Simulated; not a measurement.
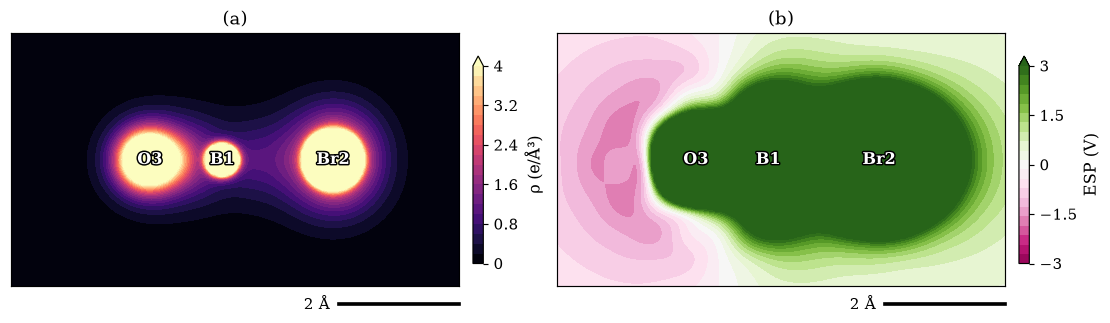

Figure 1: BBrO (SMILES O=BBr). (a) electron density; (b) molecular electrostatic potential on a plane that holds the molecular axis.

Geometry: PBE0-D4/def2-TZVP.

Method: isolated molecule in a Gaussian basis; Kohn-Sham density functional theory, functional PBE0.

> What do the fields say about this system?

Atoms in the plane: B, Br and O.
B–O (1.20 Å): ρ is about 3.1 e/Å³ halfway.
B–Br (1.83 Å): the density is about 1.2 e/Å³ at the midpoint, with its minimum of 1.1 e/Å³ about 0.6 Å from B.
Outside the dense part of the molecule the potential is most negative (−1.8 V) near O3.

Run time: the run behind this (3 atoms in its input) took 4.5 s of wall time on one thread of Arm Neoverse V2. The host was shared, and the program was a development build.
